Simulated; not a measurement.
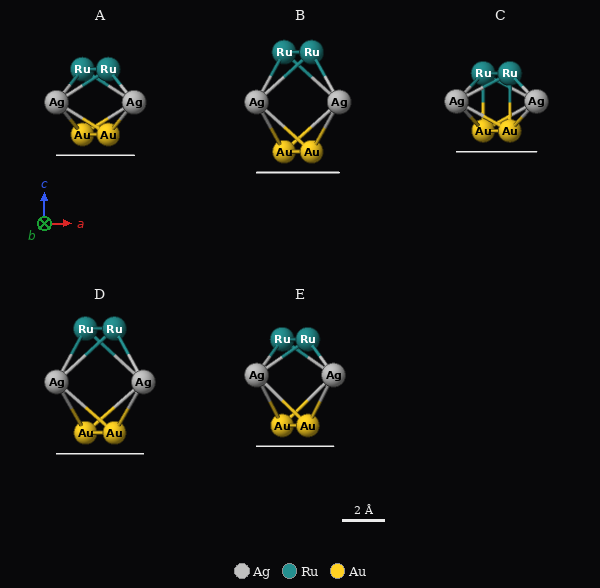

5 geometries from one relaxation of a free-standing layer of AgRu$_{2}$Au$_{2}$ (a generated structure, set up in P6mm) (coarse preliminary run), in shuffled order. A ball-and-stick model of the cell of the calculation, outlined in the plane, without the vacuum, seen along the b axis.

Theory: DFT PBE, scalar-relativistic, plane waves, PAW. Set-up: plane-wave cutoff 420 eV; k-point mesh 6 × 6 × 1; occupations gaussian; smearing width 0.1 eV; no spin polarisation; cell and atoms relaxed; force threshold 0.04 eV/Å; at most 70 steps.

### Order the frames from highest to lowest energy.

D, B, E, A, C. They are steps 0, 1, 3, 6, 11, at +951 meV per atom, +588 meV per atom, +173 meV per atom, +39.0 meV per atom relative to the last. The largest moves relative to the cell and the layer's centre, 1.14 Å, are those of Ru atoms. By element the largest moves are Ru 1.14 Å, Au 1.10 Å, Ag 0.08 Å. In the plane the drawn cell goes a 4.815 → 4.429 Å (−8.0 %), b 4.815 → 4.429 Å (−8.0 %). Some distances before and after: Au–Ru 5.002 → 2.760 Å, Ag–Ru 3.780 → 2.890 Å, Ag–Au 3.699 → 2.922 Å, Ru–Ru 2.780 → 2.557 Å. New bonds form, among them: Au–Ru (5.00 → 2.76 Å). Over 10 accepted moves (11 points after the start) the energy falls by 951 meV per atom. Largest force component: 0.57 eV/Å at the start, 0.0072 eV/Å at the end. At 1 point the geometry stayed and the basis and grid were re-selected for the new cell (energy shift of 1.2 meV per atom at most each time). The program noted that it reset the height of the cell.

Limits of the set-up: an odd number of electrons was run without spin polarisation, which fails if the electron would localise.

Run time: the PBE cell relaxation behind this (5 atoms in its input) needed 7.8 min of wall time on one thread of Intel Xeon at 2.7 GHz, with a peak memory of 0.87 GiB. Launch command: `dft run input.yaml --threads 1 --pin off --max-ram 2560MiB --backend cpu --events-out ev --progress --plain --runs-dir out`. The host was shared, so the time is rough. The program was a development build.
